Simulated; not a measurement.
# Run report: C2H6FNOSSi, molecular dynamics (part 3 of 3)

Continued. System: C2H6FNOSSi. Method: UKS PBE0-D4/STO-3G. It belongs to a series of runs on one base structure; here: dynamics from the start.

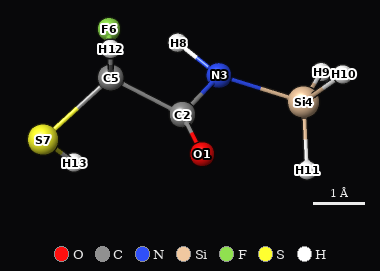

The geometry at step 56 of the log (ball-and-stick view, seen at a tilt; atoms are numbered from 1 in the order of the input).

Trajectory as extended XYZ, continued
```
13
Properties=species:S:1:pos:R:3:forces:R:3 step=42 time_fs=10.5 energy=-26798.75422 temperature=680.9
O     0.2956    0.7188    1.6545   -1.1444  -0.2077   2.1279
C     0.1466    0.4927    0.4495    3.3109   0.3290   0.5594
N     0.1064   -0.7334   -0.2365   -0.9998   1.8915  -0.8214
Si   -0.3384   -2.2587    0.5927   -0.4356   0.8035   0.2480
C     0.6887    1.6999   -0.5250   -2.3353  -2.3705  -2.0324
F     0.6285    1.0135   -1.8043   -0.0957   0.3032  -0.4470
S    -0.4975    3.0712   -0.4804    0.5653   0.2017  -0.0508
H     0.2435   -0.2671   -1.2232   -0.1786  -1.6529   0.1354
H    -0.7711   -3.2478   -0.4170    0.4129   0.4924   0.5678
H     0.9501   -2.5902    1.2525   -1.0634  -0.3104  -0.1417
H    -1.5021   -2.0246    1.5816    1.7209  -0.2662  -1.2781
H     1.7556    1.9424   -0.4642    0.3873   0.6433   1.0626
H    -1.5347    2.1993   -0.4577   -0.1445   0.1431   0.0703
13
Properties=species:S:1:pos:R:3:forces:R:3 step=44 time_fs=11.0 energy=-26798.78182 temperature=700.5
O     0.2933    0.7193    1.6524   -1.1635  -0.2293   2.1040
C     0.1443    0.4923    0.4472    3.3501   0.3127   0.5210
N     0.1094   -0.7339   -0.2409   -1.0575   1.7988  -0.7228
Si   -0.3414   -2.2605    0.5945    0.2662   1.0171   0.2648
C     0.6905    1.6986   -0.5273   -2.7410  -2.3506  -1.9058
F     0.6269    1.0152   -1.8026   -0.0693   0.2749  -0.6110
S    -0.4969    3.0726   -0.4785    0.6793   0.2079  -0.0593
H     0.2457   -0.2693   -1.2287   -0.1876  -1.6401   0.1863
H    -0.7677   -3.2452   -0.4002    0.3050   0.2612   0.3194
H     0.9588   -2.5879    1.2580   -1.2747  -0.2680  -0.2423
H    -1.4846   -2.0253    1.5692    1.3827  -0.1997  -0.9987
H     1.7491    1.9380   -0.4611    0.7439   0.7235   1.0733
H    -1.5290    2.1994   -0.4620   -0.2335   0.0915   0.0710
13
Properties=species:S:1:pos:R:3:forces:R:3 step=46 time_fs=11.5 energy=-26798.79939 temperature=713.2
O     0.2907    0.7197    1.6506   -1.1785  -0.2539   2.0647
C     0.1426    0.4919    0.4450    3.3739   0.2996   0.4836
N     0.1123   -0.7341   -0.2454   -1.1153   1.6804  -0.5964
Si   -0.3444   -2.2623    0.5963    1.0083   1.2453   0.2366
C     0.6918    1.6969   -0.5301   -3.0816  -2.3027  -1.7590
F     0.6254    1.0169   -1.8010   -0.0423   0.2424  -0.7844
S    -0.4961    3.0741   -0.4767    0.7837   0.2088  -0.0672
H     0.2477   -0.2729   -1.2341   -0.1955  -1.6128   0.2223
H    -0.7641   -3.2425   -0.3831    0.1888   0.0086   0.0530
H     0.9664   -2.5857    1.2632   -1.4612  -0.2310  -0.3312
H    -1.4661   -2.0262    1.5559    0.9878  -0.1180  -0.6703
H     1.7431    1.9342   -0.4571    1.0523   0.7890   1.0779
H    -1.5234    2.1995   -0.4663   -0.3203   0.0444   0.0704
13
Properties=species:S:1:pos:R:3:forces:R:3 step=48 time_fs=12.0 energy=-26798.80502 temperature=717.5
O     0.2880    0.7200    1.6491   -1.1893  -0.2812   2.0101
C     0.1416    0.4916    0.4429    3.3817   0.2895   0.4481
N     0.1150   -0.7340   -0.2500   -1.1725   1.5381  -0.4434
Si   -0.3473   -2.2639    0.5981    1.7877   1.4812   0.1564
C     0.6925    1.6947   -0.5331   -3.3335  -2.2230  -1.5906
F     0.6238    1.0186   -1.7995   -0.0154   0.2053  -0.9666
S    -0.4954    3.0757   -0.4748    0.8756   0.2031  -0.0744
H     0.2496   -0.2778   -1.2393   -0.2023  -1.5716   0.2426
H    -0.7603   -3.2397   -0.3659    0.0667  -0.2614  -0.2268
H     0.9729   -2.5838    1.2682   -1.6209  -0.1992  -0.4078
H    -1.4467   -2.0271    1.5421    0.5346  -0.0199  -0.2907
H     1.7380    1.9310   -0.4522    1.2907   0.8353   1.0743
H    -1.5180    2.1997   -0.4706   -0.4029   0.0037   0.0687
13
Properties=species:S:1:pos:R:3:forces:R:3 step=50 time_fs=12.5 energy=-26798.79752 temperature=712.6
O     0.2850    0.7203    1.6479   -1.1955  -0.3112   1.9402
C     0.1413    0.4914    0.4409    3.3727   0.2819   0.4154
N     0.1175   -0.7337   -0.2547   -1.2285   1.3740  -0.2651
Si   -0.3501   -2.2655    0.5999    2.5980   1.7171   0.0186
C     0.6925    1.6921   -0.5365   -3.4773  -2.1080  -1.3986
F     0.6223    1.0204   -1.7981    0.0111   0.1633  -1.1567
S    -0.4945    3.0772   -0.4730    0.9520   0.1896  -0.0812
H     0.2514   -0.2839   -1.2443   -0.2078  -1.5170   0.2465
H    -0.7564   -3.2371   -0.3490   -0.0584  -0.5426  -0.5132
H     0.9781   -2.5820    1.2729   -1.7526  -0.1726  -0.4716
H    -1.4269   -2.0281    1.5281    0.0245   0.0952   0.1397
H     1.7340    1.9284   -0.4465    1.4408   0.8588   1.0599
H    -1.5130    2.1999   -0.4748   -0.4792  -0.0286   0.0660
13
Properties=species:S:1:pos:R:3:forces:R:3 step=52 time_fs=13.0 energy=-26798.77666 temperature=698.4
O     0.2819    0.7206    1.6470   -1.1970  -0.3435   1.8556
C     0.1417    0.4912    0.4390    3.3462   0.2762   0.3863
N     0.1198   -0.7331   -0.2594   -1.2824   1.1905  -0.0637
Si   -0.3526   -2.2668    0.6018    3.4281   1.9441  -0.1798
C     0.6918    1.6890   -0.5402   -3.5003  -1.9555  -1.1808
F     0.6207    1.0222   -1.7968    0.0369   0.1163  -1.3539
S    -0.4936    3.0788   -0.4712    1.0108   0.1669  -0.0877
H     0.2529   -0.2912   -1.2492   -0.2116  -1.4498   0.2339
H    -0.7526   -3.2349   -0.3324   -0.1828  -0.8273  -0.7981
H     0.9818   -2.5804    1.2772   -1.8551  -0.1511  -0.5223
H    -1.4071   -2.0290    1.5142   -0.5364   0.2270   0.6162
H     1.7310    1.9266   -0.4399    1.4908   0.8569   1.0318
H    -1.5083    2.2001   -0.4789   -0.5473  -0.0506   0.0626
13
Properties=species:S:1:pos:R:3:forces:R:3 step=54 time_fs=13.5 energy=-26798.74344 temperature=675.4
O     0.2787    0.7208    1.6464   -1.1936  -0.3779   1.7566
C     0.1427    0.4911    0.4371    3.3020   0.2713   0.3615
N     0.1219   -0.7323   -0.2641   -1.3336   0.9908   0.1584
Si   -0.3548   -2.2681    0.6036    4.2601   2.1528  -0.4376
C     0.6904    1.6856   -0.5441   -3.3989  -1.7649  -0.9357
F     0.6192    1.0240   -1.7957    0.0617   0.0643  -1.5569
S    -0.4926    3.0803   -0.4693    1.0504   0.1340  -0.0942
H     0.2543   -0.2997   -1.2538   -0.2135  -1.3711   0.2049
H    -0.7489   -3.2334   -0.3165   -0.3023  -1.1055  -1.0717
H     0.9842   -2.5789    1.2811   -1.9278  -0.1344  -0.5598
H    -1.3877   -2.0297    1.5007   -1.1360   0.3732   1.1290
H     1.7293    1.9254   -0.4325    1.4371   0.8285   0.9869
H    -1.5041    2.2002   -0.4830   -0.6056  -0.0611   0.0587
13
Properties=species:S:1:pos:R:3:forces:R:3 step=56 time_fs=14.0 energy=-26798.70056 temperature=645.7
O     0.2752    0.7210    1.6460   -1.1850  -0.4139   1.6440
C     0.1444    0.4911    0.4354    3.2396   0.2661   0.3419
N     0.1237   -0.7314   -0.2688   -1.3812   0.7782   0.3978
Si   -0.3567   -2.2691    0.6054    5.0686   2.3346  -0.7481
C     0.6883    1.6818   -0.5483   -3.1790  -1.5375  -0.6631
F     0.6177    1.0258   -1.7948    0.0852   0.0077  -1.7640
S    -0.4915    3.0819   -0.4675    1.0700   0.0901  -0.1009
H     0.2556   -0.3093   -1.2583   -0.2134  -1.2823   0.1606
H    -0.7455   -3.2328   -0.3014   -0.4126  -1.3658  -1.3232
H     0.9849   -2.5775    1.2845   -1.9701  -0.1226  -0.5840
H    -1.3692   -2.0302    1.4882   -1.7546   0.5299   1.6613
H     1.7287    1.9249   -0.4243    1.2852   0.7744   0.9230
H    -1.5004    2.2003   -0.4870   -0.6527  -0.0590   0.0548
13
Properties=species:S:1:pos:R:3:forces:R:3 step=58 time_fs=14.5 energy=-26798.65277 temperature=612.6
O     0.2715    0.7211    1.6459   -1.1713  -0.4512   1.5186
C     0.1468    0.4910    0.4337    3.1591   0.2594   0.3281
N     0.1253   -0.7303   -0.2735   -1.4245   0.5568   0.6504
Si   -0.3581   -2.2699    0.6071    5.8199   2.4826  -1.0972
C     0.6856    1.6777   -0.5525   -2.8555  -1.2770  -0.3641
F     0.6161    1.0276   -1.7942    0.1075  -0.0529  -1.9731
S    -0.4904    3.0835   -0.4657    1.0694   0.0345  -0.1081
H     0.2566   -0.3200   -1.2626   -0.2110  -1.1849   0.1027
H    -0.7424   -3.2333   -0.2874   -0.5088  -1.5958  -1.5416
H     0.9841   -2.5762    1.2875   -1.9811  -0.1155  -0.5947
H    -1.3521   -2.0302    1.4770   -2.3648   0.6905   2.1890
H     1.7291    1.9251   -0.4154    1.0487   0.6975   0.8390
H    -1.4972    2.2003   -0.4910   -0.6878  -0.0439   0.0510
13
Properties=species:S:1:pos:R:3:forces:R:3 step=60 time_fs=15.0 energy=-26798.60690 temperature=580.8
O     0.2677    0.7211    1.6460   -1.1522  -0.4893   1.3815
C     0.1498    0.4911    0.4320    3.0605   0.2500   0.3209
N     0.1267   -0.7291   -0.2780   -1.4623   0.3308   0.9110
Si   -0.3590   -2.2705    0.6087    6.4738   2.5922  -1.4638
C     0.6823    1.6733   -0.5568   -2.4498  -0.9887  -0.0426
F     0.6146    1.0294   -1.7938    0.1286  -0.1166  -2.1814
S    -0.4892    3.0851   -0.4639    1.0492  -0.0328  -0.1158
H     0.2575   -0.3315   -1.2669   -0.2062  -1.0809   0.0339
H    -0.7397   -3.2350   -0.2746   -0.5868  -1.7830  -1.7163
H     0.9817   -2.5749    1.2900   -1.9601  -0.1133  -0.5915
H    -1.3369   -2.0296    1.4675   -2.9319   0.8458   2.6815
H     1.7303    1.9257   -0.4058    0.7474   0.6016   0.7350
H    -1.4945    2.2003   -0.4950   -0.7101  -0.0159   0.0477
13
Properties=species:S:1:pos:R:3:forces:R:3 step=62 time_fs=15.5 energy=-26798.57136 temperature=556.4
O     0.2637    0.7211    1.6463   -1.1276  -0.5277   1.2339
C     0.1534    0.4912    0.4304    2.9442   0.2367   0.3207
N     0.1278   -0.7279   -0.2824   -1.4938   0.1048   1.1735
Si   -0.3594   -2.2709    0.6102    6.9865   2.6623  -1.8214
C     0.6785    1.6687   -0.5612   -1.9871  -0.6795   0.2956
F     0.6131    1.0312   -1.7936    0.1484  -0.1818  -2.3855
S    -0.4878    3.0866   -0.4621    1.0107  -0.1114  -0.1243
H     0.2582   -0.3440   -1.2711   -0.1993  -0.9726  -0.0418
H    -0.7375   -3.2382   -0.2632   -0.6429  -1.9164  -1.8386
H     0.9778   -2.5738    1.2920   -1.9063  -0.1162  -0.5741
H    -1.3240   -2.0284    1.4602   -3.4175   0.9852   3.1041
H     1.7322    1.9269   -0.3956    0.4043   0.4921   0.6129
H    -1.4924    2.2003   -0.4989   -0.7197   0.0245   0.0452
13
Properties=species:S:1:pos:R:3:forces:R:3 step=64 time_fs=16.0 energy=-26798.55489 temperature=545.3
O     0.2596    0.7210    1.6469   -1.0975  -0.5659   1.0772
C     0.1576    0.4913    0.4289    2.8106   0.2185   0.3280
N     0.1286   -0.7266   -0.2865   -1.5178  -0.1166   1.4308
Si   -0.3592   -2.2711    0.6115    7.3159   2.6951  -2.1409
C     0.6743    1.6640   -0.5654   -1.4930  -0.3573   0.6426
F     0.6116    1.0330   -1.7938    0.1674  -0.2470  -2.5813
S    -0.4864    3.0882   -0.4603    0.9557  -0.2005  -0.1337
H     0.2588   -0.3572   -1.2754   -0.1903  -0.8624  -0.1196
H    -0.7358   -3.2429   -0.2532   -0.6743  -1.9871  -1.9027
H     0.9723   -2.5728    1.2936   -1.8188  -0.1243  -0.5420
H    -1.3138   -2.0263    1.4554   -3.7834   1.0970   3.4221
H     1.7344    1.9284   -0.3849    0.0425   0.3743   0.4757
H    -1.4909    2.2003   -0.5028   -0.7169   0.0762   0.0437
13
Properties=species:S:1:pos:R:3:forces:R:3 step=66 time_fs=16.5 energy=-26798.56481 temperature=552.7
O     0.2552    0.7207    1.6475   -1.0619  -0.6034   0.9131
C     0.1623    0.4915    0.4275    2.6604   0.1945   0.3430
N     0.1292   -0.7254   -0.2905   -1.5332  -0.3285   1.6748
Si   -0.3584   -2.2710    0.6127    7.4275   2.6951  -2.3953
C     0.6699    1.6592   -0.5696   -0.9909  -0.0303   0.9889
F     0.6102    1.0347   -1.7943    0.1855  -0.3099  -2.7640
S    -0.4850    3.0898   -0.4585    0.8862  -0.2990  -0.1438
H     0.2592   -0.3711   -1.2798   -0.1798  -0.7529  -0.1936
H    -0.7346   -3.2492   -0.2448   -0.6798  -1.9896  -1.9059
H     0.9653   -2.5718    1.2947   -1.6966  -0.1381  -0.4945
H    -1.3067   -2.0234    1.4532   -3.9980   1.1707   3.6065
H     1.7366    1.9303   -0.3738   -0.3171   0.2538   0.3276
H    -1.4900    2.2004   -0.5067   -0.7023   0.1377   0.0433
13
Properties=species:S:1:pos:R:3:forces:R:3 step=68 time_fs=17.0 energy=-26798.60512 temperature=581.5
O     0.2507    0.7204    1.6483   -1.0206  -0.6397   0.7434
C     0.1676    0.4917    0.4261    2.4944   0.1641   0.3658
N     0.1295   -0.7242   -0.2941   -1.5389  -0.5268   1.8970
Si   -0.3569   -2.2707    0.6137    7.3010   2.6684  -2.5652
C     0.6652    1.6545   -0.5735   -0.5009   0.2934   1.3242
F     0.6087    1.0364   -1.7951    0.2030  -0.3685  -2.9287
S    -0.4835    3.0913   -0.4567    0.8049  -0.4050  -0.1546
H     0.2595   -0.3857   -1.2843   -0.1684  -0.6464  -0.2572
H    -0.7340   -3.2571   -0.2378   -0.6593  -1.9227  -1.8496
H     0.9570   -2.5710    1.2955   -1.5392  -0.1580  -0.4308
H    -1.3027   -2.0196    1.4540   -4.0421   1.1988   3.6388
H     1.7385    1.9323   -0.3625   -0.6570   0.1354   0.1727
H    -1.4896    2.2006   -0.5105   -0.6770   0.2070   0.0442
```

The run was set up as follows.

Input
```yaml
crystal:
  periodic: [false, false, false]
  atoms:
    - { symbol: O, position_ang: [0.314836, 0.704975, 1.760853] }
    - { symbol: C, position_ang: [0.31553, 0.520906, 0.527372] }
    - { symbol: "N", position_ang: [0.015147, -0.658237, -0.167922] }
    - { symbol: Si, position_ang: [-0.335808, -2.216718, 0.55001] }
    - { symbol: C, position_ang: [0.646367, 1.638558, -0.572751] }
    - { symbol: F, position_ang: [0.655285, 0.988973, -1.834792] }
    - { symbol: S, position_ang: [-0.512145, 3.041745, -0.51915] }
    - { symbol: H, position_ang: [0.179448, -0.45273, -1.184042] }
    - { symbol: H, position_ang: [-0.714748, -3.095637, -0.530084] }
    - { symbol: H, position_ang: [0.826499, -2.746655, 1.2285] }
    - { symbol: H, position_ang: [-1.418937, -2.077855, 1.495938] }
    - { symbol: H, position_ang: [1.661091, 2.054824, -0.379345] }
    - { symbol: H, position_ang: [-1.612163, 2.26305, -0.359887] }
magnetization:
  spin_polarized: true
basis:
  gaussian: { orbitals: STO-3G }
hamiltonian:
  xc: pbe0
  dispersion: d4
md:
  timestep: 0.25
  n_steps: 68
  ensemble: nvt_nose_hoover
  temperature: 1500.0
  initial_velocities: maxwell_boltzmann
  seed: 815014
  masses: [{ species: H, mass: 3.016 }]
```

Command:
```bash
dft run input.yaml --threads 1 --pin off --max-ram 2048MiB --backend cpu --events-out ev --progress --plain --runs-dir out
```

Key numbers

- outcome: finished
- mean temperature over the second half: 637 K
- trajectory: 68 steps, 17 fs
- ensemble: nvt_nose_hoover
- temperature in the input: 1500.0 K
- time step: 0.25 fs
- potential energy (last step): −26798.6051 eV
- mean-field energy (last step): −26798.3197 eV
- largest force (length of the vector) (last step): 8.186 eV/Å
- hardware: 1 thread of Arm Neoverse V2, 24 GiB of memory available, shared host
- wall time: 5.8 min
- peak memory: 0.2 GiB

So short a trajectory is not equilibrated. The mean temperature stays far from the 1500 K of the thermostat over the second half: the run isn't equilibrated.
